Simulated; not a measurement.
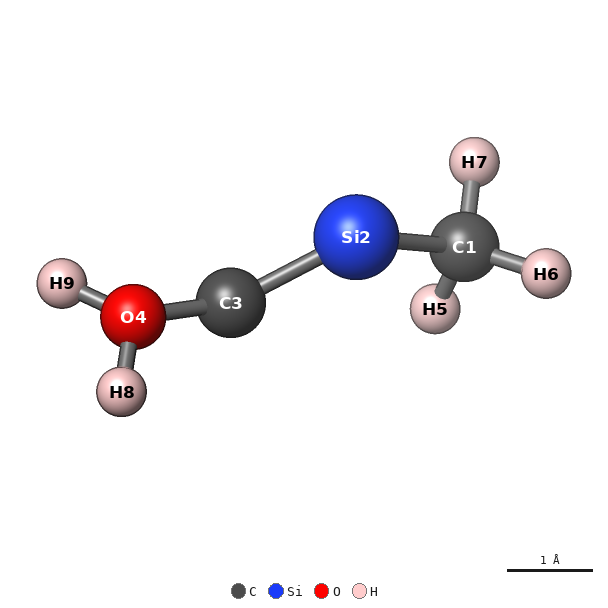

The atoms are numbered. Charge +1, singlet. The computed structure is the end point of a PBE-D4/def2-SVP optimisation. No frequency run is at hand to confirm it as a minimum.

Which atoms are bonded, and how long are the bonds?

```
  bond  length (Å)
C1–Si2       1.877
 C1–H5       1.107
 C1–H6       1.108
 C1–H7       1.109
Si2–C3       1.678
 C3–O4       1.404
 O4–H8       0.993
 O4–H9       0.993
```

Timing: the calculation behind this (9 atoms in its input) needed 16 s on 2 threads of Arm Neoverse V1. The host was shared with other jobs. The program was a development build.
